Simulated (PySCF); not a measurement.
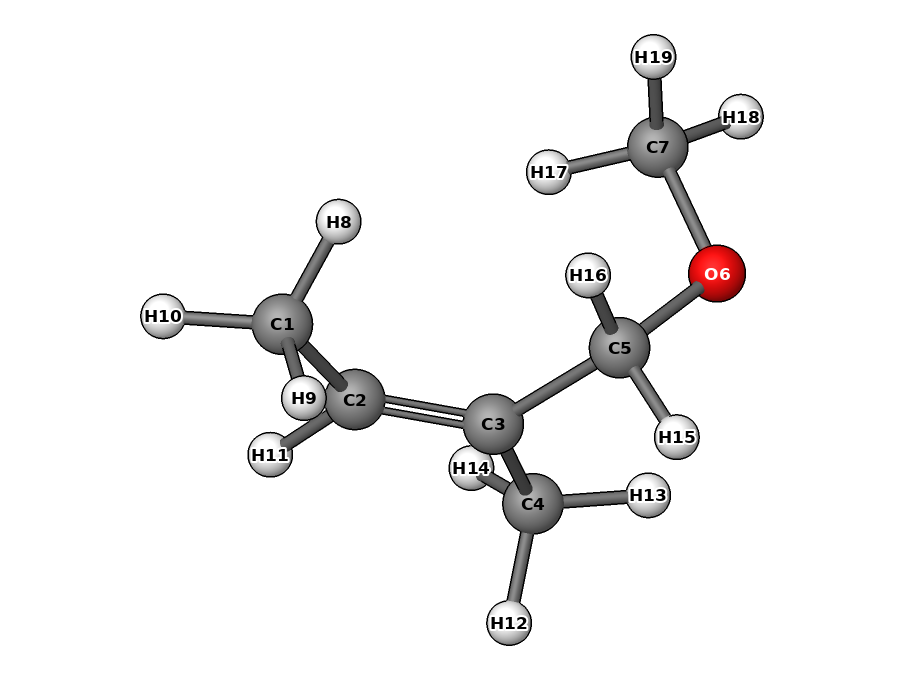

The questions are on isotropic NMR shieldings of the H atoms. Geometry: a frame of a GFN2-xTB molecular-dynamics simulation, not a minimum. Method: GIAO PBE0/pcSseg-1 NMR shielding, non-relativistic, gas phase (PySCF 2.14.0).

### Which H atom is the most shielded (lowest chemical shift)?

H13 (30.06 ppm).

### Which H atom is the least shielded (highest chemical shift)?

H11 (24.81 ppm).

### How wide is the range of H shifts?

5.25 ppm.

List the isotropic NMR shieldings of the H atoms.

```json
{"atom": "H8", "σ (ppm)": "29.47"}
{"atom": "H9", "σ (ppm)": "29.41"}
{"atom": "H10", "σ (ppm)": "29.37"}
{"atom": "H11", "σ (ppm)": "24.81"}
{"atom": "H12", "σ (ppm)": "29.46"}
{"atom": "H13", "σ (ppm)": "30.06"}
{"atom": "H14", "σ (ppm)": "28.95"}
{"atom": "H15", "σ (ppm)": "27.99"}
{"atom": "H16", "σ (ppm)": "28.33"}
{"atom": "H17", "σ (ppm)": "28.43"}
{"atom": "H18", "σ (ppm)": "27.56"}
{"atom": "H19", "σ (ppm)": "27.80"}
```

Time and hardware: the PBE0/pcSseg-1 NMR shielding run behind this (19 atoms in its input) needed 63 s (wall time) on one thread (processor not recorded).
